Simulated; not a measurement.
## BeCo (Pm-3m): Grüneisen parameters

Does BeCo (Pm-3m) expand much on heating, by its phonons?

Method: DFT PBEsol, scalar-relativistic, plane waves, PAW; PAW set soft_1.

## (1) Starting point

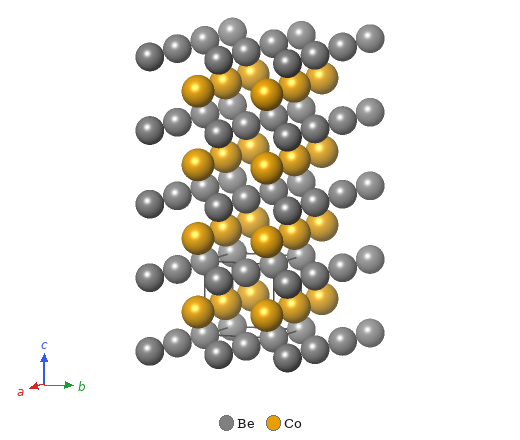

Start, viewed slightly off an axis; beryllium grey, cobalt orange. 3×2×4 cells are drawn. Some periodic images of atoms are drawn too.

## (2) The dispersion

The cell comes from relaxations at this level that are not shown. Stability and thermal properties need the whole zone. Linear response on a 4×4×4 q mesh gives force constants as far as a supercell of that size would.

File input.yaml:

```yaml
crystal:
  lattice:
    - [2.5659731071, 0.0, 0.0]
    - [0.0, 2.5659731071, 0.0]
    - [0.0, 0.0, 2.5659731071]
  atoms:
    - { symbol: Be, position: [0.0, 0.0, 0.0] }
    - { symbol: Co, position: [0.5, 0.5, 0.5], spin: 0.43 }
kpoints:
  mp_grid: { grid: [16, 16, 16] }
hamiltonian:
  xc: pbesol
  pseudopotentials: { kind: paw, paw: { folder: soft_1 }, xc_functional: pbe }
scf:
  occupations: { method: gaussian, width: 0.15 }
output:
  eigenvalues: true
  populations: true
magnetization:
  spin_polarized: true
phonons:
  method: dfpt
  qmesh: [4, 4, 4]
  temperatures: { t_max: 1000, t_step: 50 }
  qpath:
    path:
      - [[0.0, 0.0, 0.0], [0.0, 0.5, 0.0], [0.5, 0.5, 0.0], [0.0, 0.0, 0.0], [0.5, 0.5, 0.5], [0.0, 0.5, 0.0]]
      - [[0.5, 0.5, 0.5], [0.5, 0.5, 0.0]]
    npoints: 10
```

Launch:

```sh
> dft run input.yaml --threads 4 --pin off --max-ram 10240MiB --backend cpu --events-out ev --progress --plain --runs-dir out
```

Numbers of over 12 decimals in the logs are rounded to 6 here.

The program printed:

```text
Engine: dft, x86_64-unknown-linux-gnu
Pseudopotentials: kind: paw
Pseudopotential: Be, paw, valence charge 2, recommended cutoff 420 eV (normal), soft_1/Be.paw
Pseudopotential: Co, paw, valence charge 17, recommended cutoff 420 eV (normal), soft_1/Co.paw
Functional definition: PBEsol
  exchange = pbesol_x
  correlation = pbesol_c
Crystal: 2 atoms, lattice volume = 16.895 Å³
Basis set: ecut = 420 eV, 341 PW (Γ), exchange–correlation on 36×36×36 points (8 copies of the dense FFT grid, shifted against one another)
Bands: 14, of which v1, the nominal top of the filled ones, is band 10 counted from 1 (9 counted from 0)
Symmetry: 48 space group operations
Space group: Pm-3m (ITA 221), of the structure as read, at distance tolerance 2.6e-5 Å
Magnetic group: BNS 221.92 (UNI 1594), of the structure as read, at distance tolerance 2.6e-5 Å
k-points: 165 of 4096
Non-local potential: Be, projectors of the file, l = 0: 2, l = 1: 2, l = 2: 1
Non-local potential: Co, projectors of the file, l = 0: 3, l = 1: 2, l = 2: 3, l = 3: 1
PAW form: soft (Blöchl's): semilocal exchange-correlation on the pseudo side does not see the compensation charge
PAW frozen core: Be, regenerated for the run's functional, and the local potential with it (the file was generated under x = pbe(κ = 0.804, μ = 0.219515), c = pbe(β = 0.066725))
PAW frozen core: Co, regenerated for the run's functional, and the local potential with it (the file was generated under x = pbe(κ = 0.804, μ = 0.219515), c = pbe(β = 0.066725))
PAW one-centre angular grid: Be, 110 points (default); XC on 64 Gauss nodes
PAW one-centre angular grid: Co, 590 points (default); XC on 64 Gauss nodes
Initial density: superposition of atomic densities (chi_scale 0.1, normalization cell)
Starting moments: Σ|m| = 0.43 μB on 1 of 2 sites
Initial wavefunctions: pseudopotential atomic-orbital guess
Functional: x = pbesol(κ = 0.804, μ = 0.123457), c = pbesol(β = 0.046)
SCF 1 converged in 11 iterations: F = -5184.001831 eV  dr2 = 6.44e-10
  greatest PAW one-centre occupation: 1.000 electrons in one spin orbital (limit 2), on the Co atom at site 1 (counted from 0), in its partial waves of l = 1
a single point of the input's cell can leave the moments in the input for a lower state (scf.lower_state_search): this run first made a single point of its cell. This run's own SCFs start from the density of the state that the single point found, with the moments in the input. The single point stayed on the moments in the input.
Initial density: read from a saved state, or passed on in memory by an earlier SCF of this step, an earlier step, the calling program or the single point that the run made first
Stability of the state it starts from, as read at its close in the collinear treatment: not read negative (Ritz values of 1 − χ₀K, real part plus size of imaginary part, from 0.48 to 0.96, by its mixing steps under the symmetry group of the SCF that read it); its run was given moments
Starting moments: Σ|m| = 0.43 μB on 1 of 2 sites; this step starts from the density that it was given
iter 1 solved again at ethr=1.20e-8 eV; its pass at ethr=3.10e-3 eV (dr2=2.27e-6 eV) is discarded
SCF iter   1: F=—  HF=-5184.001831 eV  |F-HF|=—  |Δ(HF+E_count)|=         —  Δρ=8.57e-7 (↑8.57e-7 ↓7.05e-7)  dr2=3.01e-10  dr2_m=1.36e-12  M=0.372 μB ∫|m|=0.428 μB  β_m=0.65  ethr=1.20e-8  ⟨swp⟩=3.1  Hψ=37291  notcnv=0
preconditioner: auto → none  [metal: Δε(μ)=0.004 eV  Ē_g=10.295 eV  σ=0.150 eV  W_gap=0.01  n_scr=0 (ndim 8)  ℏωp=30.0 eV  f_vac=0.000  D(μ)=1.72/eV (n_scr^D=26)]
SCF iter   2: F=—  HF=-5184.001831 eV  |F-HF|=—  |Δ(HF+E_count)|=   2.60e-9  Δρ=1.33e-6 (↑1.33e-6 ↓7.86e-7)  dr2=4.60e-10  dr2_m=1.18e-11  M=0.372 μB ∫|m|=0.428 μB  β_m=0.30  ethr=1.59e-12  ⟨swp⟩=2.4  Hψ=8171  notcnv=0
SCF iter   3: F=—  HF=-5184.001831 eV  |F-HF|=—  |Δ(HF+E_count)|=  1.31e-10  Δρ=1.35e-7 (↑9.66e-8 ↓1.35e-7)  dr2=1.12e-12  dr2_m=1.84e-12  M=0.372 μB ∫|m|=0.428 μB  β_m=0.50  ethr=1.59e-12  ⟨swp⟩=2.6  Hψ=7380  notcnv=0
SCF iter   4: F=-5184.001831 eV  HF=-5184.001831 eV  |F-HF|=5.46e-12  |Δ(HF+E_count)|=  1.82e-12  Δρ=1.29e-7 (↑1.05e-7 ↓1.29e-7)  dr2=6.78e-12  dr2_m=4.31e-14  M=0.372 μB ∫|m|=0.428 μB  ethr=1.00e-12  ⟨swp⟩=3.1  Hψ=16824  notcnv=0
SCF 2 converged in 4 iterations: F = -5184.001831 eV  dr2 = 6.78e-12
iter 1 solved again at ethr=6.40e-8 eV; its pass at ethr=3.10e-3 eV (dr2=1.22e-5 eV) is discarded
SCF iter   1: F=—  HF=-5184.001831 eV  |F-HF|=—  |Δ(HF+E_count)|=         —  Δρ=1.31e-7 (↑1.17e-7 ↓1.31e-7)  dr2=8.22e-12  dr2_m=5.17e-14  M=0.372 μB ∫|m|=0.428 μB  β_m=0.30  ethr=6.40e-8  ⟨swp⟩=3.0  Hψ=35944  notcnv=0
eigensolver tolerance schedule: the retry pair's looser diagonalisation over-reported the residual by 1479059.89 of it (diagonalisation noise at an unbounded share of the residual, at the tolerance the schedule requests for it); recorded, not acted on — ethr = c·dr2/N_el stays at c = 1.0e-1
preconditioner: auto → none  [metal: Δε(μ)=0.004 eV  Ē_g=10.295 eV  σ=0.150 eV  W_gap=0.01  n_scr=6 (ndim 8)  ℏωp=30.0 eV  f_vac=0.000  D(μ)=1.72/eV (n_scr^D=26)]
SCF iter   2: F=—  HF=-5184.001831 eV  |F-HF|=—  |Δ(HF+E_count)|=   5.72e-7  Δρ=2.81e-7 (↑2.34e-7 ↓2.81e-7)  dr2=3.59e-11  dr2_m=1.14e-13  M=0.372 μB ∫|m|=0.428 μB  β_m=0.30  ethr=1.00e-12  ⟨swp⟩=6.3  Hψ=20433  notcnv=0
SCF iter   3: F=-5184.001831 eV  HF=-5184.001831 eV  |F-HF|=1.82e-12  |Δ(HF+E_count)|=  5.46e-12  Δρ=7.83e-8 (↑6.08e-8 ↓7.83e-8)  dr2=3.41e-12  dr2_m=2.04e-14  M=0.372 μB ∫|m|=0.428 μB  ethr=1.00e-12  ⟨swp⟩=1.3  Hψ=10704  notcnv=0
SCF 3 converged in 3 iterations: F = -5184.001831 eV  dr2 = 3.41e-12
phonons: the bands overlap, so this run is a metal and interpolates without the dipole-dipole term. If the crystal is really an insulator or semiconductor, its LO-TO splitting is missing
NSCF: frozen V_eff on 165 k-points
NSCF: frozen V_eff on 405 k-points
DFPT response loops at q = (0, 0, 0) (fractional): preconditioner auto → Kerker (q_TF=auto, 2.782 Å⁻¹) (partly filled bands, converged f_vac=0.000); β = 1.00, the filter's whole step (`scf.mixing.beta` (0.30) is not read by the response loops under this deck's `scf.mixing.preconditioner`; to damp them name `kerker` or `kerker_dos`, under which they read `scf.mixing.beta`, and type it under 1.00, their step now; both keys bind the ground state too); Broyden in place of MSR1
NSCF: frozen V_eff on 2592 k-points
DFPT response loops at q = (0, 0, 0.25) (fractional): mixed as the last ones told, above
NSCF: frozen V_eff on 1458 k-points
DFPT response loops at q = (0, 0, -0.5) (fractional): mixed as the last ones told, above
NSCF: frozen V_eff on 4608 k-points
DFPT response loops at q = (0, 0.25, 0.25) (fractional): mixed as the last ones told, above
NSCF: frozen V_eff on 2592 k-points
DFPT response loops at q = (0, 0.25, -0.5) (fractional): mixed as the last ones told, above
NSCF: frozen V_eff on 1458 k-points
DFPT response loops at q = (0, -0.5, -0.5) (fractional): mixed as the last ones told, above
NSCF: frozen V_eff on 4352 k-points
DFPT response loops at q = (0.25, 0.25, 0.25) (fractional): mixed as the last ones told, above
NSCF: frozen V_eff on 4608 k-points
DFPT response loops at q = (0.25, 0.25, -0.5) (fractional): mixed as the last ones told, above
NSCF: frozen V_eff on 2592 k-points
DFPT response loops at q = (0.25, -0.5, -0.5) (fractional): mixed as the last ones told, above
NSCF: frozen V_eff on 810 k-points
DFPT response loops at q = (-0.5, -0.5, -0.5) (fractional): mixed as the last ones told, above
SCF converged after 4 iterations
Magnetization: 0.3718 μB (9.6859 up, 9.3141 down)
Absolute magnetization: 0.4284 μB (∫|ρ↑−ρ↓|, with the PAW one-centre terms)
Spin contamination: 0.0024 ħ² per cell (⟨S²⟩ above its minimum at these occupations)
Per-site moments (μB) at R_I (Å): [(-0.017204, 0.916657), (0.390815, 0.916657)]
Free energy (F): -5184.001831 eV
Harris-Foulkes:  -5184.001831 eV  (|F-HF|=5.46e-12)
Internal energy: -5183.982520 eV  (E = F + TS)
E sigma→0 (E₀):  -5183.992176 eV
Entropy (-TS):   -0.019311 eV (-9.656 meV/atom)
Fermi energy:    15.118127 eV
--- Per-component energies (eV) ---
  E_band       = -274.185255
  E_kinetic    = 317.759308
  E_local      = -3160.550004  (includes V_loc(G=0)·N_el)
  E_nonlocal   = 441.469169
  E_hartree    = 1413.540636
  E_xc         = -113.627026
  E_vxc        = -141.404240  (∫ρ·V_xc dr)
  E_paw        = -1597.152754  (= ΣΔE_a)
  E_vpaw       = -558.540965  (= ΣTr[D̂ρ^β])
  E_aug_tail   = 0.000009  (compensation charges beyond the density's cutoff)
  E_ewald      = -2485.619809
  E_core_change = 0.197951  (= ΣΔE_core)
  E_smearing   = -0.019311  (= −TS)
  E_closure    = -0.000000  (closes the sum)
  Σ components = -5184.001831   (vs F -5184.001831, Δ=0.00e0)
--- Band table (eV; the first three rows and the last of 330) ---
  k-point 0 ↑: bands = [... 6 lower, 12.1398, 14.8860, 14.8860, 14.8860, 22.9777, 22.9777, 22.9777, 30.6381]
  k-point 1 ↑: bands = [... 6 lower, 12.1584, 14.8263, 14.8263, 14.8899, 22.5105, 23.1157, 23.1157, 30.6405]
  k-point 2 ↑: bands = [... 6 lower, 12.2115, 14.6634, 14.6634, 14.9012, 21.4087, 23.5135, 23.5135, 30.6474]
  k-point 164 ↓: bands = [... 6 lower, 11.1644, 16.0348, 16.0348, 21.9709, 21.9709, 21.9709, 22.7830, 22.7830]
--- Phonons (Γ-DFPT): 2 representative perturbations + reference (Σ response iterations 6) ---
  ASR residual: 5.632e-5 → 0.000e0 eV/Å²; symmetrization residual: 3.729e-7 eV/Å²
  ASR residual per site (eV/Å²): 4.07e-5 5.63e-5
  Γ frequencies (cm⁻¹): 0.00 0.00 0.00 542.27 542.27 542.27
--- Phonons (arbitrary-q DFPT): 10 irreducible q on the 4×4×4 mesh ---
  q = [0.0000, 0.0000, 0.0000] (star 1, of the zone-centre solve; hermiticity 8.82e-8, symmetrization 1.07e-12): -0.00 -0.00 -0.00 542.27 542.27 542.27
  q = [0.0000, 0.0000, 0.2500] (star 6, 4 solved perturbations in 4032 linear systems a pass and spin channel, the states on 1296 of 4096 k-point pairs; hermiticity 1.48e-7, symmetrization 5.97e-13): 147.76 147.76 188.13 493.31 538.00 538.00
  q = [0.0000, 0.0000, -0.5000] (star 3, 4 solved perturbations in 2268 linear systems a pass and spin channel, the states on 729 of 4096 k-point pairs; hermiticity 2.20e-13, symmetrization 1.73e-12): 213.32 213.32 266.15 466.37 531.83 531.83
  q = [0.0000, 0.2500, 0.2500] (star 12, 4 solved perturbations in 7056 linear systems a pass and spin channel, the states on 2304 of 4096 k-point pairs; hermiticity 6.53e-8, symmetrization 2.68e-13): 102.50 186.84 234.49 502.15 528.86 530.51
  q = [0.0000, 0.2500, -0.5000] (star 12, 6 solved perturbations on 1296 of 4096 k-point pairs; hermiticity 2.76e-8, symmetrization 2.20e-14): 164.15 205.21 226.97 508.16 522.76 534.00
  q = [0.0000, -0.5000, -0.5000] (star 3, 4 solved perturbations in 2268 linear systems a pass and spin channel, the states on 729 of 4096 k-point pairs; hermiticity 4.86e-8, symmetrization 2.97e-14): 125.80 125.80 243.94 509.14 540.31 540.31
  q = [0.2500, 0.2500, 0.2500] (star 8, 2 solved perturbations on 2176 of 4096 k-point pairs; hermiticity 1.38e-8, symmetrization 1.17e-13): 182.73 182.73 216.19 515.68 529.94 529.94
  q = [0.2500, 0.2500, -0.5000] (star 12, 4 solved perturbations in 7056 linear systems a pass and spin channel, the states on 2304 of 4096 k-point pairs; hermiticity 9.63e-9, symmetrization 3.35e-13): 178.32 204.79 240.32 524.06 527.05 531.35
  q = [0.2500, -0.5000, -0.5000] (star 6, 4 solved perturbations in 4032 linear systems a pass and spin channel, the states on 1296 of 4096 k-point pairs; hermiticity 3.08e-8, symmetrization 6.58e-14): 206.28 206.28 256.77 519.92 534.94 534.94
  q = [-0.5000, -0.5000, -0.5000] (star 1, 2 solved perturbations on 405 of 4096 k-point pairs; hermiticity 6.71e-13, symmetrization 1.49e-12): 265.00 265.00 265.00 533.36 533.36 533.36
  sum rule: each row above includes the acoustic sum rule's correction from the zone centre's row sums; it moved no ω² by more than (1.11 cm⁻¹)²
  mesh force constants: q→R imaginary residual 2.83e-18; ASR residual 5.632e-5 → 0.000e0 eV/Å²; symmetrization residual 8.882e-15 eV/Å²
  interpolated dispersion: 62 rows × 6 modes
  density of states and harmonic sums: on the 24×24×24 q-mesh, interpolated from the force constants of a 4×4×4 supercell (no non-analytic term)
  largest difference from the sums on the solved wave vectors: F 1.04e-2 eV, S 1.44e-5 and C_V 4.02e-6 eV/K
  zero-point energy: 0.133320 eV/cell   skipped modes (ω ≤ 0): 3   left out of the sums: 3.62e-5 of the cell's modes: C_V's classical limit lies that fraction below 3 k_B per atom; for a crystal, a wire or a layer, F and S can be off by more, and a phonons.interpolated_qmesh denser along its periods is the remedy for the sampling
--- Löwdin populations: 2 sites ---
  site symbol       q [e]    m [muB]
     0     Be      1.0382    -0.0044
     1     Co     17.2237     0.3982
  spilling = 0.038845 (of n_electrons = 19.000000)
```

The job ended after 4.8 min (4 threads of Intel Xeon Platinum 8488C (Sapphire Rapids), shared host; peak memory 3 GiB; 18 min of CPU time).

Reading the cycles: dr2 is the Hartree energy of the density residual (eV), the measure of convergence; HF is the Harris–Foulkes estimate of the energy, which meets the free energy F at convergence.

Numbers from this step:

```
magnetization                                           : 0.3718 μB
absolute magnetization                                  : 0.4284 μB
site moments                                            : -0.01720, 0.3908 μB
volume per atom                                         : 8.447 Å³
gap on the k-mesh                                       : 0 eV
sum-rule residual before enforcement                    : 5.63e-5 eV/Å²
lowest frequency on the path                            : 0 cm⁻¹
point group                                             : m-3m
highest frequency on the path or at a solved wavevector : 542.3 cm⁻¹
mean frequency                                          : 358.5 cm⁻¹
Debye temperature (second moment)                       : 736 K
logarithmic mean frequency                              : 312.7 cm⁻¹
highest optical mode at the zone centre (no LO-TO term) : 542.3 cm⁻¹
lowest optical zone-centre mode                         : 542.3 cm⁻¹
lowest mode on the q mesh (acoustic modes at Γ apart)   : 102.5 cm⁻¹
zero-point energy per atom                              : 66.66 meV
```

Frequencies (cm⁻¹) solved at each irreducible wavevector; negative means imaginary. Frequencies by wavevector, by row:

| q in reciprocal lattice units | star | mode 1 | mode 2 | mode 3 | mode 4 | mode 5 | mode 6 |
| --- | --- | --- | --- | --- | --- | --- | --- |
| 0 0 0 | 1 | 0 | 0 | 0 | 542.3 | 542.3 | 542.3 |
| 0 0 0.25 | 6 | 147.8 | 147.8 | 188.1 | 493.3 | 538 | 538 |
| 0 0 -0.5 | 3 | 213.3 | 213.3 | 266.1 | 466.4 | 531.8 | 531.8 |
| 0 0.25 0.25 | 12 | 102.5 | 186.8 | 234.5 | 502.1 | 528.9 | 530.5 |
| 0 0.25 -0.5 | 12 | 164.2 | 205.2 | 227 | 508.2 | 522.8 | 534 |
| 0 -0.5 -0.5 | 3 | 125.8 | 125.8 | 243.9 | 509.1 | 540.3 | 540.3 |
| 0.25 0.25 0.25 | 8 | 182.7 | 182.7 | 216.2 | 515.7 | 529.9 | 529.9 |
| 0.25 0.25 -0.5 | 12 | 178.3 | 204.8 | 240.3 | 524.1 | 527 | 531.4 |
| 0.25 -0.5 -0.5 | 6 | 206.3 | 206.3 | 256.8 | 519.9 | 534.9 | 534.9 |
| -0.5 -0.5 -0.5 | 1 | 265 | 265 | 265 | 533.4 | 533.4 | 533.4 |

Symmetry leaves 10 wavevectors to solve. The lowest mode among them, the acoustic zeros apart, lies at q = (0, 0.25, 0.25) and is real, 102 cm⁻¹.

## (3) Relaxing at another volume, volume ratio 0.97

The volume is scaled by 0.97 and held; symmetry leaves nothing to relax, so this is a single point. The modes can then be followed against volume.

input.yaml, the sections that differ from step 2:

```yaml
crystal:
  lattice:
    - [2.5400524146, 0.0, 0.0]
    - [0.0, 2.5400524146, 0.0]
    - [0.0, 0.0, 2.5400524146]
  atoms:
    - { symbol: Be, position: [0.0, 0.0, 0.0] }
    - { symbol: Co, position: [0.5, 0.5, 0.5], spin: 0.43 }
output:
  forces: true
  stress: true
  eigenvalues: true
  populations: true
# kpoints, hamiltonian, scf, magnetization: as in step 2
# phonons: removed
```

The program printed:

```text
[...]
Crystal: 2 atoms, lattice volume = 16.388 Å³
Basis set: ecut = 420 eV, 341 PW (Γ), exchange–correlation on 36×36×36 points (8 copies of the dense FFT grid, shifted against one another)
Bands: 14, of which v1, the nominal top of the filled ones, is band 10 counted from 1 (9 counted from 0)
Symmetry: 48 space group operations
[...]
k-point 2 ↑: bands = [... 6 lower, 12.6633, 15.2330, 15.2330, 15.4831, 22.1078, 24.2412, 24.2412, 31.4879]
  k-point 164 ↓: bands = [... 6 lower, 11.5542, 16.6224, 16.6224, 22.6870, 22.6870, 22.6870, 23.5362, 23.5362]
--- Löwdin populations: 2 sites ---
  site symbol       q [e]    m [muB]
     0     Be      1.0350    -0.0037
     1     Co     17.2320     0.3714
  spilling = 0.038579 (of n_electrons = 19.000000)
[key lines of the parts left out:]
SCF converged after 12 iterations
Magnetization: 0.3482 μB (9.6741 up, 9.3259 down)
Free energy (F): -5183.991154 eV
Fermi energy:    15.672421 eV
P = ⅓ Tr σ = 6.9201 GPa (69.201 kbar)
```

It took 2 s on 4 threads; peak memory 0.41 GiB.

This step gave:

```yaml
magnetization: 0.3482 μB
absolute_magnetization: 0.3980 μB
site_moments: -0.01532, 0.3637 μB
pressure: 6.920 GPa
volume_per_atom: 8.194 Å³
```

The cell carries a net spin moment of 0.35 μB and an absolute one of 0.40 μB.

(Continued in part 2 of 2.)

[Logs are printed without paths, hosts, clocks, repeated set-up lines and the standing remarks that a program may print on its own settings, such as how far it seeks lower states.]

[Hosts, paths, dates, database ids (printed as entryN), source tags and the programs' standing remarks are cut or masked in the printed files.]
